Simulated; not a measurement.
# Molecular dynamics, with input and output: C$_{3}$H$_{9}$Cl (part 1 of 5)

- system: C$_{3}$H$_{9}$Cl
- method: RKS BLYP/def2-SVP

It belongs to a series of runs on one base structure; here: dynamics from the start.

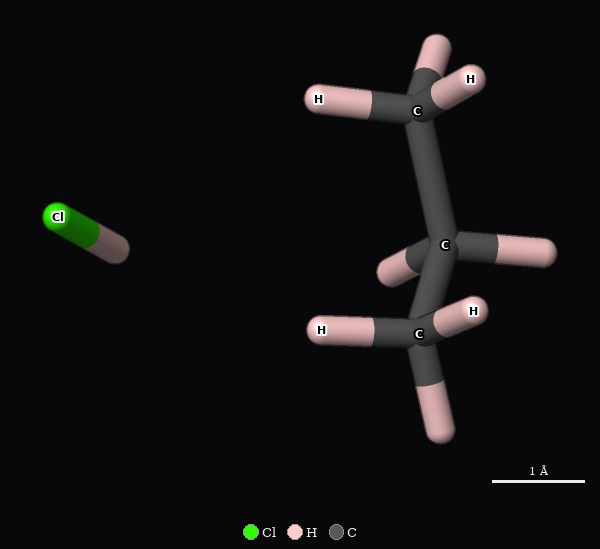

**Figure 1.** The starting structure (stick view, seen at a tilt). Bond lengths as drawn: Cl–H 1.30 Å, C–C 1.54 Å and C–H 1.11 Å.

Input:
```yaml
crystal:
  periodic: [false, false, false]
  atoms:
    - { symbol: Cl, position_ang: [0.12201, 1.223979, -3.278435] }
    - { symbol: H, position_ang: [0.001632, -0.01507, -2.900422] }
    - { symbol: C, position_ang: [1.293689, -0.009348, 0.527325] }
    - { symbol: C, position_ang: [-0.071166, -0.715671, 0.656589] }
    - { symbol: C, position_ang: [-1.271337, 0.242839, 0.524894] }
    - { symbol: H, position_ang: [1.419148, 0.769298, 1.30945] }
    - { symbol: H, position_ang: [1.392963, 0.494336, -0.456935] }
    - { symbol: H, position_ang: [2.136923, -0.723291, 0.6295] }
    - { symbol: H, position_ang: [-0.149154, -1.513426, -0.117243] }
    - { symbol: H, position_ang: [-0.124305, -1.246812, 1.632831] }
    - { symbol: H, position_ang: [-2.237747, -0.294, 0.62281] }
    - { symbol: H, position_ang: [-1.267515, 0.7573, -0.458822] }
    - { symbol: H, position_ang: [-1.245241, 1.029766, 1.308559] }
basis:
  gaussian: { orbitals: def2-SVP }
hamiltonian:
  xc: blyp
md:
  timestep: 0.25
  n_steps: 166
  ensemble: nvt_nose_hoover
  temperature: 300.0
  initial_velocities: maxwell_boltzmann
  seed: 933775
  nose_hoover: { tau: 20.0, chain_length: 3 }
```

Launch command:
```bash
dft run input.yaml --threads 2 --pin off --max-ram 3072MiB --backend cpu --events-out ev --progress --plain --runs-dir out
```

The program's output:
```
Engine: dft, aarch64-unknown-linux-gnu
Functional definition: BLYP
  parameter beta = 0.0042
  parameter a = 0.04918
  parameter b = 0.132
  parameter c = 0.2533
  parameter d = 0.349
  exchange = b88_x(beta = beta)
  correlation = lyp_c(a = a, b = b, c = c, d = d)
1191 factors; their error is unknown
mean field evaluation 1: about -15760.0900 eV, gradient 6.7e1 eV
mean field evaluation 2: about -15741.5631 eV, gradient 1.0e2 eV
mean field evaluation 4: about -15771.9587 eV, gradient 4.7e0 eV
mean field evaluation 8: about -15772.0055 eV, gradient 6.5e-2 eV
mean field evaluation 16: about -15771.9485 eV, gradient 5.6e-5 eV
mean field -15771.94849471 eV, -579.6084165700 hartree, gradient 5.6e-5 eV, S^2 0.000000; 0 other end points of the search recorded, 0 dependent functions left out
the calculation of the forces begins
reference -15771.94882241 eV, -579.6084286127 hartree; 22, 22 occupied and 83, 83 virtual orbitals, 1191 factors
md step     0: t =     0.00 fs  T =   300.0 K  F+E_penalty+E_count = -15771.94849471 eV  E_kin = 0.426558 eV  conserved = -15771.52193672 eV  (26 SCF iters)
these checks for a lower state are left out or cut short: starts, cluster_reference, orbital_swaps, neighbouring_geometries, increment
1191 factors; their error is unknown
mean field -15771.94559914 eV, -579.6083101597 hartree, gradient 1.5e-5 eV, S^2 0.000000; 0 other end points of the search recorded, 0 dependent functions left out
the calculation of the forces begins
reference -15771.94592699 eV, -579.6083222078 hartree; 22, 22 occupied and 83, 83 virtual orbitals, 1191 factors
md step     1: t =     0.25 fs  T =   298.0 K  F+E_penalty+E_count = -15771.94559914 eV  E_kin = 0.423669 eV  conserved = -15771.52193068 eV  (29 SCF iters)
[... from here on the SCF iterations and repeated set-up lines of each step are left out, up to the last step ...]
md step     2: t =     0.50 fs  T =   292.1 K  F+E_penalty+E_count = -15771.93717286 eV  E_kin = 0.415272 eV  conserved = -15771.52190217 eV  (29 SCF iters)
md step     3: t =     0.75 fs  T =   282.6 K  F+E_penalty+E_count = -15771.92368991 eV  E_kin = 0.401844 eV  conserved = -15771.52185203 eV  (29 SCF iters)
md step     4: t =     1.00 fs  T =   270.2 K  F+E_penalty+E_count = -15771.90596331 eV  E_kin = 0.384198 eV  conserved = -15771.52178343 eV  (29 SCF iters)
md step     5: t =     1.25 fs  T =   255.6 K  F+E_penalty+E_count = -15771.88509538 eV  E_kin = 0.363435 eV  conserved = -15771.52170131 eV  (29 SCF iters)
md step     6: t =     1.50 fs  T =   239.7 K  F+E_penalty+E_count = -15771.86239746 eV  E_kin = 0.340864 eV  conserved = -15771.52161247 eV  (29 SCF iters)
md step     7: t =     1.75 fs  T =   223.6 K  F+E_penalty+E_count = -15771.83928232 eV  E_kin = 0.317892 eV  conserved = -15771.52152487 eV  (29 SCF iters)
md step     8: t =     2.00 fs  T =   208.1 K  F+E_penalty+E_count = -15771.81713897 eV  E_kin = 0.295904 eV  conserved = -15771.52144677 eV  (29 SCF iters)
md step     9: t =     2.25 fs  T =   194.2 K  F+E_penalty+E_count = -15771.79720361 eV  E_kin = 0.276128 eV  conserved = -15771.52138567 eV  (29 SCF iters)
md step    10: t =     2.50 fs  T =   182.5 K  F+E_penalty+E_count = -15771.78044278 eV  E_kin = 0.259528 eV  conserved = -15771.52134731 eV  (29 SCF iters)
md step    11: t =     2.75 fs  T =   173.5 K  F+E_penalty+E_count = -15771.76746462 eV  E_kin = 0.246709 eV  conserved = -15771.52133469 eV  (29 SCF iters)
md step    12: t =     3.00 fs  T =   167.3 K  F+E_penalty+E_count = -15771.75847122 eV  E_kin = 0.237875 eV  conserved = -15771.52134781 eV  (29 SCF iters)
md step    13: t =     3.25 fs  T =   163.7 K  F+E_penalty+E_count = -15771.75325828 eV  E_kin = 0.232826 eV  conserved = -15771.52138364 eV  (29 SCF iters)
md step    14: t =     3.50 fs  T =   162.5 K  F+E_penalty+E_count = -15771.75126139 eV  E_kin = 0.231007 eV  conserved = -15771.52143667 eV  (30 SCF iters)
md step    15: t =     3.75 fs  T =   162.9 K  F+E_penalty+E_count = -15771.75164068 eV  E_kin = 0.231587 eV  conserved = -15771.52149982 eV  (30 SCF iters)
md step    16: t =     4.00 fs  T =   164.3 K  F+E_penalty+E_count = -15771.75339038 eV  E_kin = 0.233570 eV  conserved = -15771.52156550 eV  (30 SCF iters)
md step    17: t =     4.25 fs  T =   165.9 K  F+E_penalty+E_count = -15771.75545712 eV  E_kin = 0.235912 eV  conserved = -15771.52162659 eV  (28 SCF iters)
md step    18: t =     4.50 fs  T =   167.1 K  F+E_penalty+E_count = -15771.75685198 eV  E_kin = 0.237629 eV  conserved = -15771.52167726 eV  (30 SCF iters)
md step    19: t =     4.75 fs  T =   167.3 K  F+E_penalty+E_count = -15771.75674358 eV  E_kin = 0.237893 eV  conserved = -15771.52171328 eV  (30 SCF iters)
md step    20: t =     5.00 fs  T =   166.0 K  F+E_penalty+E_count = -15771.75452575 eV  E_kin = 0.236097 eV  conserved = -15771.52173244 eV  (30 SCF iters)
md step    21: t =     5.25 fs  T =   163.1 K  F+E_penalty+E_count = -15771.74985591 eV  E_kin = 0.231895 eV  conserved = -15771.52173438 eV  (30 SCF iters)
md step    22: t =     5.50 fs  T =   158.4 K  F+E_penalty+E_count = -15771.74266570 eV  E_kin = 0.225212 eV  conserved = -15771.52171970 eV  (30 SCF iters)
md step    23: t =     5.75 fs  T =   152.1 K  F+E_penalty+E_count = -15771.73314966 eV  E_kin = 0.216235 eV  conserved = -15771.52169067 eV  (30 SCF iters)
md step    24: t =     6.00 fs  T =   144.4 K  F+E_penalty+E_count = -15771.72173437 eV  E_kin = 0.205382 eV  conserved = -15771.52165010 eV  (30 SCF iters)
md step    25: t =     6.25 fs  T =   135.9 K  F+E_penalty+E_count = -15771.70903576 eV  E_kin = 0.193259 eV  conserved = -15771.52160116 eV  (30 SCF iters)
md step    26: t =     6.50 fs  T =   127.0 K  F+E_penalty+E_count = -15771.69580897 eV  E_kin = 0.180614 eV  conserved = -15771.52154730 eV  (30 SCF iters)
md step    27: t =     6.75 fs  T =   118.4 K  F+E_penalty+E_count = -15771.68289392 eV  E_kin = 0.168280 eV  conserved = -15771.52149199 eV  (30 SCF iters)
md step    28: t =     7.00 fs  T =   110.5 K  F+E_penalty+E_count = -15771.67115996 eV  E_kin = 0.157123 eV  conserved = -15771.52143862 eV  (30 SCF iters)
md step    29: t =     7.25 fs  T =   104.1 K  F+E_penalty+E_count = -15771.66145102 eV  E_kin = 0.147985 eV  conserved = -15771.52139036 eV  (30 SCF iters)
md step    30: t =     7.50 fs  T =    99.6 K  F+E_penalty+E_count = -15771.65453329 eV  E_kin = 0.141636 eV  conserved = -15771.52135035 eV  (30 SCF iters)
md step    31: t =     7.75 fs  T =    97.6 K  F+E_penalty+E_count = -15771.65104572 eV  E_kin = 0.138720 eV  conserved = -15771.52132120 eV  (30 SCF iters)
md step    32: t =     8.00 fs  T =    98.3 K  F+E_penalty+E_count = -15771.65145644 eV  E_kin = 0.139717 eV  conserved = -15771.52130522 eV  (30 SCF iters)
md step    33: t =     8.25 fs  T =   101.9 K  F+E_penalty+E_count = -15771.65602566 eV  E_kin = 0.144903 eV  conserved = -15771.52130410 eV  (30 SCF iters)
md step    34: t =     8.50 fs  T =   108.5 K  F+E_penalty+E_count = -15771.66477825 eV  E_kin = 0.154322 eV  conserved = -15771.52131870 eV  (30 SCF iters)
md step    35: t =     8.75 fs  T =   118.0 K  F+E_penalty+E_count = -15771.67748830 eV  E_kin = 0.167770 eV  conserved = -15771.52134903 eV  (30 SCF iters)
md step    36: t =     9.00 fs  T =   130.0 K  F+E_penalty+E_count = -15771.69367788 eV  E_kin = 0.184792 eV  conserved = -15771.52139432 eV  (28 SCF iters)
md step    37: t =     9.25 fs  T =   144.0 K  F+E_penalty+E_count = -15771.71263099 eV  E_kin = 0.204695 eV  conserved = -15771.52145251 eV  (30 SCF iters)
md step    38: t =     9.50 fs  T =   159.4 K  F+E_penalty+E_count = -15771.73342483 eV  E_kin = 0.226577 eV  conserved = -15771.52152063 eV  (30 SCF iters)
md step    39: t =     9.75 fs  T =   175.4 K  F+E_penalty+E_count = -15771.75497659 eV  E_kin = 0.249371 eV  conserved = -15771.52159479 eV  (30 SCF iters)
md step    40: t =    10.00 fs  T =   191.2 K  F+E_penalty+E_count = -15771.77610482 eV  E_kin = 0.271905 eV  conserved = -15771.52167043 eV  (30 SCF iters)
md step    41: t =    10.25 fs  T =   206.0 K  F+E_penalty+E_count = -15771.79560207 eV  E_kin = 0.292973 eV  conserved = -15771.52174250 eV  (30 SCF iters)
md step    42: t =    10.50 fs  T =   219.0 K  F+E_penalty+E_count = -15771.81231510 eV  E_kin = 0.311417 eV  conserved = -15771.52180584 eV  (30 SCF iters)
md step    43: t =    10.75 fs  T =   229.4 K  F+E_penalty+E_count = -15771.82522741 eV  E_kin = 0.326207 eV  conserved = -15771.52185540 eV  (30 SCF iters)
md step    44: t =    11.00 fs  T =   236.7 K  F+E_penalty+E_count = -15771.83353917 eV  E_kin = 0.336522 eV  conserved = -15771.52188688 eV  (29 SCF iters)
md step    45: t =    11.25 fs  T =   240.4 K  F+E_penalty+E_count = -15771.83673696 eV  E_kin = 0.341823 eV  conserved = -15771.52189671 eV  (29 SCF iters)
md step    46: t =    11.50 fs  T =   240.5 K  F+E_penalty+E_count = -15771.83464862 eV  E_kin = 0.341906 eV  conserved = -15771.52188289 eV  (29 SCF iters)
md step    47: t =    11.75 fs  T =   237.0 K  F+E_penalty+E_count = -15771.82747480 eV  E_kin = 0.336939 eV  conserved = -15771.52184548 eV  (29 SCF iters)
md step    48: t =    12.00 fs  T =   230.3 K  F+E_penalty+E_count = -15771.81579115 eV  E_kin = 0.327467 eV  conserved = -15771.52178628 eV  (29 SCF iters)
md step    49: t =    12.25 fs  T =   221.1 K  F+E_penalty+E_count = -15771.80051829 eV  E_kin = 0.314380 eV  conserved = -15771.52170955 eV  (30 SCF iters)
md step    50: t =    12.50 fs  T =   210.2 K  F+E_penalty+E_count = -15771.78285574 eV  E_kin = 0.298850 eV  conserved = -15771.52162149 eV  (30 SCF iters)
md step    51: t =    12.75 fs  T =   198.5 K  F+E_penalty+E_count = -15771.76418384 eV  E_kin = 0.282240 eV  conserved = -15771.52152999 eV  (30 SCF iters)
md step    52: t =    13.00 fs  T =   187.1 K  F+E_penalty+E_count = -15771.74593983 eV  E_kin = 0.265974 eV  conserved = -15771.52144368 eV  (30 SCF iters)
md step    53: t =    13.25 fs  T =   176.8 K  F+E_penalty+E_count = -15771.72948160 eV  E_kin = 0.251407 eV  conserved = -15771.52137138 eV  (30 SCF iters)
md step    54: t =    13.50 fs  T =   168.6 K  F+E_penalty+E_count = -15771.71595271 eV  E_kin = 0.239691 eV  conserved = -15771.52131995 eV  (30 SCF iters)
md step    55: t =    13.75 fs  T =   162.9 K  F+E_penalty+E_count = -15771.70617004 eV  E_kin = 0.231659 eV  conserved = -15771.52129427 eV  (28 SCF iters)
md step    56: t =    14.00 fs  T =   160.2 K  F+E_penalty+E_count = -15771.70054609 eV  E_kin = 0.227750 eV  conserved = -15771.52129606 eV  (29 SCF iters)
md step    57: t =    14.25 fs  T =   160.3 K  F+E_penalty+E_count = -15771.69905910 eV  E_kin = 0.227973 eV  conserved = -15771.52132373 eV  (29 SCF iters)
md step    58: t =    14.50 fs  T =   163.1 K  F+E_penalty+E_count = -15771.70127389 eV  E_kin = 0.231927 eV  conserved = -15771.52137276 eV  (31 SCF iters)
md step    59: t =    14.75 fs  T =   168.0 K  F+E_penalty+E_count = -15771.70640900 eV  E_kin = 0.238863 eV  conserved = -15771.52143641 eV  (31 SCF iters)
md step    60: t =    15.00 fs  T =   174.3 K  F+E_penalty+E_count = -15771.71343874 eV  E_kin = 0.247783 eV  conserved = -15771.52150680 eV  (30 SCF iters)
md step    61: t =    15.25 fs  T =   181.1 K  F+E_penalty+E_count = -15771.72121417 eV  E_kin = 0.257557 eV  conserved = -15771.52157596 eV  (31 SCF iters)
md step    62: t =    15.50 fs  T =   187.8 K  F+E_penalty+E_count = -15771.72858681 eV  E_kin = 0.267046 eV  conserved = -15771.52163718 eV  (30 SCF iters)
md step    63: t =    15.75 fs  T =   193.6 K  F+E_penalty+E_count = -15771.73451847 eV  E_kin = 0.275210 eV  conserved = -15771.52168503 eV  (31 SCF iters)
md step    64: t =    16.00 fs  T =   197.8 K  F+E_penalty+E_count = -15771.73816896 eV  E_kin = 0.281195 eV  conserved = -15771.52171606 eV  (31 SCF iters)
md step    65: t =    16.25 fs  T =   200.0 K  F+E_penalty+E_count = -15771.73895489 eV  E_kin = 0.284399 eV  conserved = -15771.52172885 eV  (30 SCF iters)
md step    66: t =    16.50 fs  T =   200.1 K  F+E_penalty+E_count = -15771.73657891 eV  E_kin = 0.284496 eV  conserved = -15771.52172334 eV  (30 SCF iters)
md step    67: t =    16.75 fs  T =   197.9 K  F+E_penalty+E_count = -15771.73103377 eV  E_kin = 0.281449 eV  conserved = -15771.52170113 eV  (31 SCF iters)
md step    68: t =    17.00 fs  T =   193.8 K  F+E_penalty+E_count = -15771.72258438 eV  E_kin = 0.275495 eV  conserved = -15771.52166435 eV  (31 SCF iters)
md step    69: t =    17.25 fs  T =   187.9 K  F+E_penalty+E_count = -15771.71173573 eV  E_kin = 0.267109 eV  conserved = -15771.52161594 eV  (30 SCF iters)
md step    70: t =    17.50 fs  T =   180.7 K  F+E_penalty+E_count = -15771.69919002 eV  E_kin = 0.256972 eV  conserved = -15771.52155906 eV  (30 SCF iters)
md step    71: t =    17.75 fs  T =   173.0 K  F+E_penalty+E_count = -15771.68579792 eV  E_kin = 0.245918 eV  conserved = -15771.52149690 eV  (30 SCF iters)
md step    72: t =    18.00 fs  T =   165.2 K  F+E_penalty+E_count = -15771.67250665 eV  E_kin = 0.234886 eV  conserved = -15771.52143303 eV  (30 SCF iters)
md step    73: t =    18.25 fs  T =   158.1 K  F+E_penalty+E_count = -15771.66030488 eV  E_kin = 0.224864 eV  conserved = -15771.52137079 eV  (30 SCF iters)
md step    74: t =    18.50 fs  T =   152.5 K  F+E_penalty+E_count = -15771.65016689 eV  E_kin = 0.216836 eV  conserved = -15771.52131365 eV  (28 SCF iters)
md step    75: t =    18.75 fs  T =   148.9 K  F+E_penalty+E_count = -15771.64299536 eV  E_kin = 0.211723 eV  conserved = -15771.52126508 eV  (31 SCF iters)
md step    76: t =    19.00 fs  T =   147.9 K  F+E_penalty+E_count = -15771.63956436 eV  E_kin = 0.210324 eV  conserved = -15771.52122838 eV  (31 SCF iters)
md step    77: t =    19.25 fs  T =   150.0 K  F+E_penalty+E_count = -15771.64046451 eV  E_kin = 0.213263 eV  conserved = -15771.52120652 eV  (30 SCF iters)
md step    78: t =    19.50 fs  T =   155.4 K  F+E_penalty+E_count = -15771.64605374 eV  E_kin = 0.220939 eV  conserved = -15771.52120189 eV  (30 SCF iters)
md step    79: t =    19.75 fs  T =   164.2 K  F+E_penalty+E_count = -15771.65641740 eV  E_kin = 0.233479 eV  conserved = -15771.52121598 eV  (29 SCF iters)
md step    80: t =    20.00 fs  T =   176.3 K  F+E_penalty+E_count = -15771.67134247 eV  E_kin = 0.250713 eV  conserved = -15771.52124918 eV  (29 SCF iters)
md step    81: t =    20.25 fs  T =   191.4 K  F+E_penalty+E_count = -15771.69030966 eV  E_kin = 0.272161 eV  conserved = -15771.52130053 eV  (29 SCF iters)
md step    82: t =    20.50 fs  T =   208.9 K  F+E_penalty+E_count = -15771.71250646 eV  E_kin = 0.297044 eV  conserved = -15771.52136776 eV  (30 SCF iters)
md step    83: t =    20.75 fs  T =   228.1 K  F+E_penalty+E_count = -15771.73686185 eV  E_kin = 0.324315 eV  conserved = -15771.52144725 eV  (30 SCF iters)
md step    84: t =    21.00 fs  T =   248.1 K  F+E_penalty+E_count = -15771.76210204 eV  E_kin = 0.352711 eV  conserved = -15771.52153437 eV  (30 SCF iters)
md step    85: t =    21.25 fs  T =   267.8 K  F+E_penalty+E_count = -15771.78682395 eV  E_kin = 0.380824 eV  conserved = -15771.52162367 eV  (30 SCF iters)
md step    86: t =    21.50 fs  T =   286.4 K  F+E_penalty+E_count = -15771.80958174 eV  E_kin = 0.407191 eV  conserved = -15771.52170900 eV  (30 SCF iters)
md step    87: t =    21.75 fs  T =   302.7 K  F+E_penalty+E_count = -15771.82898239 eV  E_kin = 0.430384 eV  conserved = -15771.52178464 eV  (29 SCF iters)
md step    88: t =    22.00 fs  T =   315.9 K  F+E_penalty+E_count = -15771.84378142 eV  E_kin = 0.449115 eV  conserved = -15771.52184476 eV  (29 SCF iters)
md step    89: t =    22.25 fs  T =   325.2 K  F+E_penalty+E_count = -15771.85297579 eV  E_kin = 0.462327 eV  conserved = -15771.52188439 eV  (29 SCF iters)
md step    90: t =    22.50 fs  T =   330.0 K  F+E_penalty+E_count = -15771.85588550 eV  E_kin = 0.469280 eV  conserved = -15771.52189959 eV  (29 SCF iters)
md step    91: t =    22.75 fs  T =   330.3 K  F+E_penalty+E_count = -15771.85221802 eV  E_kin = 0.469622 eV  conserved = -15771.52188779 eV  (29 SCF iters)
md step    92: t =    23.00 fs  T =   325.9 K  F+E_penalty+E_count = -15771.84210919 eV  E_kin = 0.463433 eV  conserved = -15771.52184866 eV  (29 SCF iters)
md step    93: t =    23.25 fs  T =   317.4 K  F+E_penalty+E_count = -15771.82613253 eV  E_kin = 0.451237 eV  conserved = -15771.52178376 eV  (28 SCF iters)
md step    94: t =    23.50 fs  T =   305.2 K  F+E_penalty+E_count = -15771.80527338 eV  E_kin = 0.433978 eV  conserved = -15771.52169737 eV  (29 SCF iters)
md step    95: t =    23.75 fs  T =   290.4 K  F+E_penalty+E_count = -15771.78086285 eV  E_kin = 0.412956 eV  conserved = -15771.52159613 eV  (29 SCF iters)
md step    96: t =    24.00 fs  T =   274.1 K  F+E_penalty+E_count = -15771.75447334 eV  E_kin = 0.389725 eV  conserved = -15771.52148870 eV  (29 SCF iters)
md step    97: t =    24.25 fs  T =   257.4 K  F+E_penalty+E_count = -15771.72778184 eV  E_kin = 0.365955 eV  conserved = -15771.52138505 eV  (29 SCF iters)
md step    98: t =    24.50 fs  T =   241.4 K  F+E_penalty+E_count = -15771.70241322 eV  E_kin = 0.343276 eV  conserved = -15771.52129524 eV  (29 SCF iters)
md step    99: t =    24.75 fs  T =   227.2 K  F+E_penalty+E_count = -15771.67978145 eV  E_kin = 0.323117 eV  conserved = -15771.52122807 eV  (29 SCF iters)
md step   100: t =    25.00 fs  T =   215.6 K  F+E_penalty+E_count = -15771.66094995 eV  E_kin = 0.306567 eV  conserved = -15771.52118983 eV  (29 SCF iters)
md step   101: t =    25.25 fs  T =   207.0 K  F+E_penalty+E_count = -15771.64653077 eV  E_kin = 0.294268 eV  conserved = -15771.52118323 eV  (29 SCF iters)
md step   102: t =    25.50 fs  T =   201.4 K  F+E_penalty+E_count = -15771.63663805 eV  E_kin = 0.286371 eV  conserved = -15771.52120710 eV  (30 SCF iters)
md step   103: t =    25.75 fs  T =   198.7 K  F+E_penalty+E_count = -15771.63090217 eV  E_kin = 0.282544 eV  conserved = -15771.52125657 eV  (30 SCF iters)
```

Cost: the BLYP/def2-SVP dynamics run behind this (13 atoms in its input) took 7.8 min of wall time on 2 threads of Arm Neoverse N1, with a peak memory of 0.14 GiB. The host was shared, and the program was a development build.
